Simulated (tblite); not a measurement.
**C$_{4}$H$_{13}$AlBN: saddle-point search**

System: C$_{4}$H$_{13}$AlBN, SMILES CCB[NH][Al]([CH3])[CH3].
Method: GFN2-xTB saddle search (eigenvector following) and harmonic vibrations, gas phase (tblite 0.8.0).

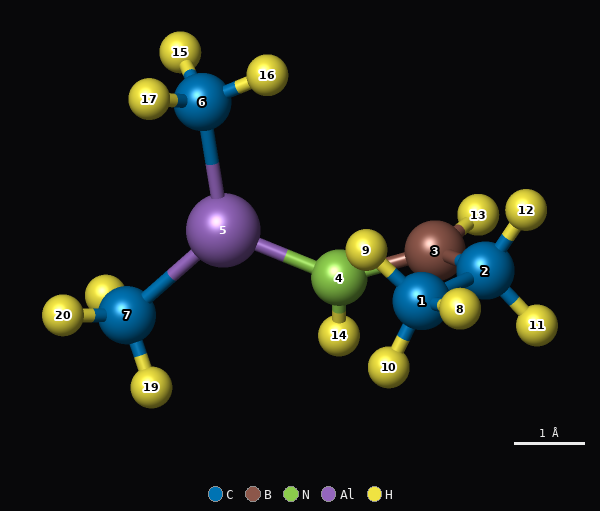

The structure as given in the input (ball-and-stick view, seen at a tilt; atoms are numbered from 1 in the order of the input). Sticks mark near contacts.

Input file
```
{"job": {"xc": "GFN2-xTB", "basis": "xTB", "kind": "saddle"}, "charge": 0, "multiplicity": 1}
C      2.360836    -0.194835     1.147938
C      2.518098    -0.731737    -0.274422
B      1.168168    -0.919971    -1.090924
N     -0.107589    -0.829538    -0.428926
Al    -1.484841     0.294948    -0.168434
C     -1.268249     2.210753    -0.672999
C     -3.115722    -0.551415     0.611941
H      3.327511    -0.028207     1.621279
H      1.813137     0.746094     1.135742
H      1.796256    -0.896290     1.757925
H      3.001052    -1.713803    -0.230524
H      3.216690    -0.096555    -0.825839
H      1.236040    -1.149504    -2.247681
H     -0.469771    -1.774470    -0.327467
H     -1.921840     2.518491    -1.495213
H     -0.237665     2.388327    -0.998693
H     -1.472413     2.899580     0.152664
H     -3.910474    -0.711041    -0.123491
H     -2.894895    -1.528029     1.056398
H     -3.554327     0.067203     1.400725
```

The first line tells a small driver script what to run in tblite; the rest is the geometry in Å.

Run as:
```bash
OMP_NUM_THREADS=1 python <driver script> task.json out
```

The program's output
```
step      E/eV     max force
  0    -555.44898   0.2186
  1    -555.44186   0.4067
  2    -555.44843   0.1817
  3    -555.44559   0.2355
  4    -555.44191   0.4016
  5    -555.44480   0.1664
  6    -555.44544   0.1354
  7    -555.44720   0.1015
  8    -555.44975   0.1121
  9    -555.45247   0.1063
 10    -555.45345   0.1251
 11    -555.45572   0.0631
 12    -555.45522   0.2337
 13    -555.45691   0.0316
 14    -555.45802   0.0600
 15    -555.45866   0.0857
 16    -555.45980   0.0482
 17    -555.46021   0.1282
 18    -555.46032   0.0277
 19    -555.46084   0.0472
 20    -555.46138   0.0581
 21    -555.46207   0.0437
 22    -555.46262   0.0592
 23    -555.46307   0.0226
 24    -555.46129   0.1706
 25    -555.46329   0.0200
 26    -555.46372   0.0177
 27    -555.46381   0.0789
 28    -555.46392   0.0104
 29    -555.46410   0.0395
 30    -555.46402   0.0051
 31    -555.46414   0.0071
 32    -555.46427   0.0099
 33    -555.46435   0.0181
 34    -555.46444   0.0190
 35    -555.46450   0.0232
 36    -555.46459   0.0129
 37    -555.46465   0.0173
 38    -555.46470   0.0078
 39    -555.46459   0.0491
 40    -555.46471   0.0130
 41    -555.46474   0.0062
 42    -555.46475   0.0159
 43    -555.46475   0.0157
 44    -555.46477   0.0037
lowest wavenumbers (cm-1): -649.9 27.0 42.3 50.2 56.3 57.4
```

Trajectory as extended XYZ (Å, eV, eV/Å), 12 frames, from step=0 to step=44
```
20
Properties=species:S:1:pos:R:3:forces:R:3 step=0 energy=-555.44898
C     2.3608   -0.1948    1.1479   -0.0020  -0.0010   0.0060
C     2.5181   -0.7317   -0.2744    0.0100   0.1560  -0.0200
B     1.1682   -0.9200   -1.0909    0.0690   0.1250   0.1160
N    -0.1076   -0.8295   -0.4289   -0.0650  -0.1770  -0.0740
Al   -1.4848    0.2949   -0.1684    0.0650   0.0780   0.1520
C    -1.2682    2.2108   -0.6730    0.0000  -0.0130   0.0110
C    -3.1157   -0.5514    0.6119    0.0070   0.0060  -0.0010
H     3.3275   -0.0282    1.6213    0.0010  -0.0090  -0.0090
H     1.8131    0.7461    1.1357    0.0110   0.0100  -0.0160
H     1.7963   -0.8963    1.7579   -0.0070  -0.0050  -0.0020
H     3.0011   -1.7138   -0.2305    0.0150  -0.0060  -0.0090
H     3.2167   -0.0966   -0.8258   -0.0090   0.0200   0.0040
H     1.2360   -1.1495   -2.2477    0.0160  -0.2120   0.0270
H    -0.4698   -1.7745   -0.3275   -0.1150   0.0180  -0.1850
H    -1.9218    2.5185   -1.4952    0.0100  -0.0080   0.0110
H    -0.2377    2.3883   -0.9987   -0.0080   0.0090   0.0030
H    -1.4724    2.8996    0.1527   -0.0010  -0.0020  -0.0070
H    -3.9105   -0.7110   -0.1235    0.0160   0.0010   0.0060
H    -2.8949   -1.5280    1.0564   -0.0110   0.0110   0.0010
H    -3.5543    0.0672    1.4007   -0.0020  -0.0020  -0.0130
20
Properties=species:S:1:pos:R:3:forces:R:3 step=4 energy=-555.44191
C     2.3032   -0.2337    1.1540    0.0030  -0.0160  -0.0130
C     2.5034   -0.6979   -0.2884    0.0410   0.0160   0.0000
B     1.1782   -0.9235   -1.1368   -0.0120   0.0250   0.0350
N    -0.1295   -0.8783   -0.5252   -0.0760  -0.3930   0.0330
Al   -1.4593    0.2754   -0.1779    0.0090   0.0010   0.0360
C    -1.2483    2.1915   -0.6806   -0.0010   0.0180   0.0090
C    -3.0944   -0.5173    0.6465    0.0070   0.0030   0.0210
H     3.2566   -0.0673    1.6537   -0.0080  -0.0010  -0.0030
H     1.7355    0.6960    1.1710   -0.0030  -0.0050  -0.0030
H     1.7433   -0.9755    1.7209    0.0120   0.0120  -0.0150
H     3.0608   -1.6431   -0.2873   -0.0160   0.0550   0.0040
H     3.1544    0.0136   -0.8075   -0.0380  -0.0260   0.0290
H     1.2957   -1.1429   -2.2928   -0.0120  -0.0400   0.0230
H    -0.3834   -1.8219   -0.2150    0.0690   0.3670  -0.1350
H    -1.8898    2.4697   -1.5235    0.0170  -0.0030   0.0150
H    -0.2167    2.3974   -0.9853   -0.0120   0.0010   0.0040
H    -1.4958    2.8849    0.1301    0.0110  -0.0170  -0.0200
H    -3.8843   -0.6895   -0.0908    0.0030  -0.0030   0.0010
H    -2.9023   -1.4809    1.1304   -0.0020   0.0200  -0.0030
H    -3.5274    0.1431    1.4046    0.0080  -0.0140  -0.0200
20
Properties=species:S:1:pos:R:3:forces:R:3 step=8 energy=-555.44975
C     2.2593   -0.2287    1.1496   -0.0050   0.0060   0.0130
C     2.4888   -0.6888   -0.2889    0.0240   0.0040  -0.0090
B     1.1792   -0.9529   -1.1525    0.0080   0.0070   0.0080
N    -0.1397   -0.9059   -0.5704   -0.0260  -0.1060   0.0180
Al   -1.4419    0.2696   -0.1884    0.0080  -0.0040   0.0060
C    -1.2186    2.1905   -0.6676   -0.0020   0.0030  -0.0010
C    -3.0753   -0.5132    0.6474    0.0190   0.0070  -0.0040
H     3.2022   -0.0154    1.6534   -0.0380  -0.0050  -0.0110
H     1.6474    0.6746    1.1596    0.0200  -0.0380  -0.0020
H     1.7320   -0.9942    1.7172    0.0190   0.0240  -0.0140
H     3.0861   -1.6085   -0.2821   -0.0210   0.0440   0.0010
H     3.1123    0.0494   -0.8038   -0.0260  -0.0200   0.0140
H     1.3173   -1.1962   -2.3010   -0.0030  -0.0100   0.0080
H    -0.3797   -1.8228   -0.2006    0.0200   0.1020  -0.0420
H    -1.9064    2.4980   -1.4622    0.0100  -0.0020   0.0100
H    -0.2048    2.3859   -1.0315    0.0010  -0.0020   0.0020
H    -1.4021    2.8699    0.1706    0.0060  -0.0030  -0.0040
H    -3.8608   -0.7054   -0.0886   -0.0140  -0.0070  -0.0190
H    -2.8809   -1.4649    1.1507    0.0080  -0.0160   0.0140
H    -3.5146    0.1589    1.3891   -0.0080   0.0180   0.0120
20
Properties=species:S:1:pos:R:3:forces:R:3 step=12 energy=-555.45522
C     2.1768   -0.2275    1.1370   -0.0120   0.0030   0.0170
C     2.4437   -0.6278   -0.3126    0.0220   0.0000  -0.0070
B     1.1554   -0.9739   -1.1798    0.0080   0.0010   0.0010
N    -0.1666   -0.9690   -0.6058    0.0030   0.0050  -0.0020
Al   -1.4254    0.2406   -0.1840   -0.0060   0.0040   0.0050
C    -1.1083    2.1555   -0.6358    0.0000   0.0070   0.0070
C    -3.0713   -0.5050    0.6583   -0.1430  -0.0500   0.0720
H     3.0925    0.0824    1.6398   -0.0290  -0.0070  -0.0070
H     1.4642    0.6000    1.1693    0.0300  -0.0410  -0.0010
H     1.7453   -1.0601    1.6920    0.0230   0.0370  -0.0220
H     3.1299   -1.4818   -0.3326   -0.0220   0.0320   0.0020
H     2.9854    0.1833   -0.8112   -0.0210  -0.0290   0.0180
H     1.3088   -1.2176   -2.3256    0.0000   0.0000   0.0000
H    -0.3759   -1.8682   -0.1872   -0.0020  -0.0020   0.0000
H    -1.8005    2.5242   -1.3994    0.0040   0.0000   0.0030
H    -0.0958    2.2866   -1.0322   -0.0070   0.0010  -0.0020
H    -1.2137    2.8310    0.2191    0.0040  -0.0110  -0.0090
H    -3.7922   -0.8677   -0.0910    0.1280   0.0590   0.1720
H    -2.8529   -1.3565    1.3225   -0.0720   0.1680  -0.1240
H    -3.5994    0.2514    1.2594    0.0910  -0.1760  -0.1240
20
Properties=species:S:1:pos:R:3:forces:R:3 step=16 energy=-555.45980
C     2.1773   -0.2530    1.1502   -0.0040   0.0000   0.0020
C     2.4395   -0.6105   -0.3110    0.0050   0.0000  -0.0010
B     1.1548   -0.9775   -1.1740    0.0010   0.0000   0.0000
N    -0.1683   -0.9717   -0.6025    0.0010  -0.0010   0.0000
Al   -1.4266    0.2422   -0.1912   -0.0010   0.0010   0.0010
C    -1.1009    2.1545   -0.6462    0.0030   0.0210  -0.0010
C    -3.0763   -0.4956    0.6498   -0.0290  -0.0150   0.0140
H     3.0825    0.0962    1.6447   -0.0050  -0.0020  -0.0010
H     1.4225    0.5333    1.2102    0.0080  -0.0090  -0.0010
H     1.8019   -1.1175    1.6951    0.0050   0.0090  -0.0060
H     3.1598   -1.4330   -0.3602   -0.0060   0.0070   0.0010
H     2.9388    0.2336   -0.7977   -0.0050  -0.0080   0.0050
H     1.3107   -1.2305   -2.3175    0.0000   0.0000   0.0000
H    -0.3764   -1.8672   -0.1753    0.0000   0.0010   0.0000
H    -1.8515    2.5574   -1.3345    0.0190  -0.0050   0.0190
H    -0.1253    2.2634   -1.1334   -0.0250   0.0010   0.0090
H    -1.1032    2.8167    0.2262    0.0030  -0.0160  -0.0250
H    -3.7681   -0.9160   -0.0887    0.0280   0.0130   0.0370
H    -2.8584   -1.2997    1.3623   -0.0150   0.0370  -0.0270
H    -3.6330    0.2748    1.1935    0.0170  -0.0350  -0.0250
20
Properties=species:S:1:pos:R:3:forces:R:3 step=20 energy=-555.46138
C     2.1825   -0.2454    1.1457    0.0000   0.0000   0.0010
C     2.4392   -0.6120   -0.3141    0.0010   0.0000   0.0000
B     1.1521   -0.9863   -1.1701    0.0000   0.0000   0.0000
N    -0.1701   -0.9740   -0.5966    0.0000  -0.0010   0.0000
Al   -1.4284    0.2418   -0.1911   -0.0020   0.0020   0.0000
C    -1.0929    2.1571   -0.6260    0.0000   0.0420  -0.0060
C    -3.0874   -0.4985    0.6294   -0.0300  -0.0110   0.0130
H     3.0883    0.1121    1.6331   -0.0010  -0.0010   0.0000
H     1.4242    0.5371    1.2036    0.0010  -0.0010   0.0000
H     1.8147   -1.1077    1.6985    0.0010   0.0010  -0.0010
H     3.1612   -1.4328   -0.3611   -0.0010   0.0010   0.0000
H     2.9341    0.2300   -0.8083   -0.0010  -0.0010   0.0010
H     1.3052   -1.2500   -2.3116    0.0000   0.0000   0.0000
H    -0.3782   -1.8656   -0.1611    0.0000   0.0000   0.0000
H    -1.8840    2.5955   -1.2452    0.0440  -0.0170   0.0340
H    -0.1528    2.2562   -1.1817   -0.0430   0.0030   0.0220
H    -1.0122    2.7959    0.2612    0.0000  -0.0290  -0.0500
H    -3.7318   -0.9936   -0.1057    0.0260   0.0160   0.0360
H    -2.8717   -1.2448    1.4027   -0.0150   0.0310  -0.0280
H    -3.6921    0.2847    1.0984    0.0210  -0.0370  -0.0220
20
Properties=species:S:1:pos:R:3:forces:R:3 step=24 energy=-555.46129
C     2.1520   -0.2944    1.1696    0.0020   0.0010   0.0020
C     2.4344   -0.6050   -0.2982   -0.0010  -0.0020  -0.0020
B     1.1642   -0.9608   -1.1867    0.0000   0.0000   0.0010
N    -0.1685   -0.9560   -0.6382    0.0020  -0.0040   0.0010
Al   -1.4236    0.2559   -0.2112   -0.0030   0.0030  -0.0020
C    -1.1025    2.1703   -0.6594    0.0190   0.1210  -0.0290
C    -3.0555   -0.4921    0.6548   -0.0980  -0.0550   0.0380
H     3.0454    0.0571    1.6833    0.0000   0.0010  -0.0010
H     1.3824    0.4756    1.2439   -0.0030   0.0040   0.0010
H     1.7878   -1.1805    1.6856   -0.0010  -0.0030   0.0010
H     3.1680   -1.4138   -0.3638    0.0020  -0.0030  -0.0010
H     2.9244    0.2609   -0.7544    0.0020   0.0030  -0.0020
H     1.3392   -1.2025   -2.3299    0.0000  -0.0010   0.0000
H    -0.3880   -1.8564   -0.2267    0.0000   0.0020  -0.0010
H    -1.9655    2.6480   -1.1455    0.1430  -0.0550   0.0750
H    -0.2476    2.2549   -1.3468   -0.1280   0.0090   0.1000
H    -0.8672    2.7834    0.2227   -0.0320  -0.0740  -0.1450
H    -3.6214   -1.1499   -0.0209    0.0720   0.0910   0.1130
H    -2.8146   -1.0942    1.5426   -0.0540   0.0820  -0.1160
H    -3.7435    0.2997    0.9792    0.0790  -0.1200  -0.0350
20
Properties=species:S:1:pos:R:3:forces:R:3 step=28 energy=-555.46392
C     2.1608   -0.2786    1.1617    0.0000   0.0000   0.0000
C     2.4359   -0.6087   -0.3034    0.0000   0.0000   0.0000
B     1.1606   -0.9693   -1.1825    0.0000   0.0000   0.0000
N    -0.1696   -0.9603   -0.6276    0.0000   0.0000   0.0000
Al   -1.4257    0.2527   -0.2068   -0.0010   0.0000   0.0000
C    -1.0977    2.1690   -0.6424    0.0000   0.0070   0.0000
C    -3.0671   -0.4958    0.6412   -0.0070  -0.0020   0.0020
H     3.0585    0.0733    1.6676    0.0000   0.0000   0.0000
H     1.3964    0.4972    1.2296    0.0000   0.0000   0.0000
H     1.7929   -1.1562    1.6898    0.0000   0.0000   0.0000
H     3.1643   -1.4229   -0.3620    0.0000   0.0000   0.0000
H     2.9295    0.2485   -0.7719    0.0000   0.0000   0.0000
H     1.3294   -1.2192   -2.3248    0.0000   0.0000   0.0000
H    -0.3868   -1.8576   -0.2084    0.0000   0.0000   0.0000
H    -1.9518    2.6502   -1.1292    0.0080  -0.0030   0.0060
H    -0.2425    2.2574   -1.3210   -0.0060   0.0010   0.0040
H    -0.8676    2.7759    0.2392    0.0000  -0.0050  -0.0080
H    -3.6263   -1.1479   -0.0377    0.0050   0.0040   0.0080
H    -2.8377   -1.0989    1.5260   -0.0030   0.0060  -0.0060
H    -3.7554    0.2911    0.9624    0.0050  -0.0080  -0.0040
20
Properties=species:S:1:pos:R:3:forces:R:3 step=32 energy=-555.46427
C     2.1594   -0.2826    1.1628    0.0000   0.0000   0.0000
C     2.4347   -0.6071   -0.3035    0.0000   0.0000   0.0000
B     1.1603   -0.9685   -1.1834    0.0000   0.0000   0.0000
N    -0.1705   -0.9597   -0.6299    0.0000   0.0000   0.0000
Al   -1.4261    0.2536   -0.2084    0.0000   0.0000   0.0000
C    -1.0953    2.1703   -0.6398    0.0010   0.0070  -0.0010
C    -3.0677   -0.4954    0.6387   -0.0060  -0.0020   0.0030
H     3.0560    0.0715    1.6691    0.0000   0.0000   0.0000
H     1.3918    0.4897    1.2337    0.0000   0.0000   0.0000
H     1.7958   -1.1635    1.6885    0.0000   0.0010   0.0000
H     3.1663   -1.4183   -0.3653    0.0000   0.0000   0.0000
H     2.9247    0.2536   -0.7697    0.0000  -0.0010   0.0000
H     1.3302   -1.2186   -2.3256    0.0000   0.0000   0.0000
H    -0.3882   -1.8570   -0.2111    0.0000   0.0000   0.0000
H    -1.9590    2.6632   -1.0970    0.0080  -0.0030   0.0050
H    -0.2594    2.2569   -1.3424   -0.0070   0.0010   0.0050
H    -0.8329    2.7676    0.2393   -0.0010  -0.0050  -0.0080
H    -3.6003   -1.1856   -0.0238    0.0040   0.0050   0.0070
H    -2.8421   -1.0585    1.5503   -0.0030   0.0050  -0.0070
H    -3.7776    0.2885    0.9175    0.0050  -0.0080  -0.0030
20
Properties=species:S:1:pos:R:3:forces:R:3 step=36 energy=-555.46459
C     2.1580   -0.2817    1.1633    0.0000   0.0000   0.0000
C     2.4340   -0.6065   -0.3028    0.0000   0.0000   0.0000
B     1.1603   -0.9699   -1.1829    0.0000   0.0000   0.0000
N    -0.1712   -0.9600   -0.6312    0.0000   0.0000   0.0000
Al   -1.4267    0.2538   -0.2103    0.0000   0.0000   0.0000
C    -1.0913    2.1715   -0.6337    0.0010   0.0090  -0.0010
C    -3.0705   -0.4969    0.6310   -0.0050  -0.0030   0.0020
H     3.0538    0.0748    1.6693    0.0000   0.0000   0.0000
H     1.3887    0.4890    1.2337    0.0000   0.0000   0.0000
H     1.7963   -1.1630    1.6896    0.0000   0.0000   0.0000
H     3.1669   -1.4164   -0.3641    0.0000   0.0000   0.0000
H     2.9224    0.2549   -0.7693    0.0000   0.0000   0.0000
H     1.3313   -1.2223   -2.3244    0.0000   0.0000   0.0000
H    -0.3894   -1.8566   -0.2110    0.0000   0.0000   0.0000
H    -1.9725    2.6865   -1.0292    0.0110  -0.0040   0.0050
H    -0.2975    2.2562   -1.3838   -0.0090   0.0010   0.0070
H    -0.7641    2.7489    0.2372   -0.0030  -0.0060  -0.0110
H    -3.5714   -1.2269   -0.0133    0.0030   0.0050   0.0050
H    -2.8531   -1.0159    1.5703   -0.0020   0.0040  -0.0060
H    -3.8041    0.2806    0.8618    0.0040  -0.0060  -0.0020
20
Properties=species:S:1:pos:R:3:forces:R:3 step=40 energy=-555.46471
C     2.1467   -0.2997    1.1733    0.0000   0.0000   0.0000
C     2.4328   -0.6038   -0.2952    0.0000   0.0000   0.0000
B     1.1659   -0.9599   -1.1879    0.0000   0.0000   0.0000
N    -0.1696   -0.9532   -0.6457    0.0000   0.0000   0.0000
Al   -1.4246    0.2586   -0.2180    0.0000   0.0010   0.0000
C    -1.0971    2.1755   -0.6504    0.0020   0.0050  -0.0010
C    -3.0577   -0.4944    0.6420    0.0070   0.0050  -0.0040
H     3.0379    0.0536    1.6896    0.0000   0.0000   0.0000
H     1.3738    0.4670    1.2493    0.0000   0.0000   0.0000
H     1.7853   -1.1893    1.6855    0.0000   0.0000   0.0000
H     3.1697   -1.4096   -0.3629    0.0000   0.0000   0.0000
H     2.9201    0.2659   -0.7474    0.0000   0.0000   0.0000
H     1.3453   -1.2038   -2.3300    0.0000   0.0000   0.0000
H    -0.3915   -1.8534   -0.2351    0.0000   0.0000   0.0000
H    -1.9929    2.7007   -0.9958    0.0060  -0.0020   0.0030
H    -0.3428    2.2583   -1.4402   -0.0060   0.0000   0.0060
H    -0.7183    2.7442    0.2051   -0.0020  -0.0030  -0.0060
H    -3.5415   -1.2545    0.0208   -0.0050  -0.0090  -0.0080
H    -2.8349   -0.9775    1.5982    0.0040  -0.0050   0.0110
H    -3.8067    0.2753    0.8448   -0.0070   0.0090   0.0010
20
Properties=species:S:1:pos:R:3:forces:R:3 step=44 energy=-555.46477
C     2.1478   -0.3002    1.1748    0.0000   0.0000   0.0000
C     2.4328   -0.6024   -0.2943    0.0000   0.0000   0.0000
B     1.1659   -0.9606   -1.1862    0.0000   0.0000   0.0000
N    -0.1697   -0.9533   -0.6442    0.0000   0.0000   0.0000
Al   -1.4253    0.2586   -0.2190    0.0000   0.0000   0.0000
C    -1.0956    2.1759   -0.6484    0.0000   0.0030   0.0000
C    -3.0607   -0.4949    0.6365    0.0010   0.0010  -0.0010
H     3.0386    0.0554    1.6902    0.0000   0.0000   0.0000
H     1.3727    0.4641    1.2525    0.0000   0.0000   0.0000
H     1.7898   -1.1913    1.6869    0.0000   0.0000   0.0000
H     3.1719   -1.4060   -0.3634    0.0000   0.0000   0.0000
H     2.9170    0.2690   -0.7463    0.0000   0.0000   0.0000
H     1.3455   -1.2066   -2.3278    0.0000   0.0000   0.0000
H    -0.3917   -1.8530   -0.2327    0.0000   0.0000   0.0000
H    -1.9987    2.7144   -0.9512    0.0030  -0.0010   0.0010
H    -0.3736    2.2582   -1.4678   -0.0020   0.0000   0.0020
H    -0.6740    2.7314    0.1954   -0.0010  -0.0020  -0.0030
H    -3.5292   -1.2720    0.0241   -0.0010  -0.0020  -0.0010
H    -2.8436   -0.9574    1.6045    0.0010  -0.0010   0.0020
H    -3.8200    0.2708    0.8166   -0.0010   0.0020   0.0000
```

Summary

| quantity | value |
| --- | --- |
| outcome | converged |
| total energy | −555.4648 eV |
| point group | C1 |
| hardware | 1 CPU thread, shared host |
| wall time | 13 s |
| peak memory | 0.2 GiB |

Hardware: one thread of Arm Neoverse V2. The machine was shared with other jobs.
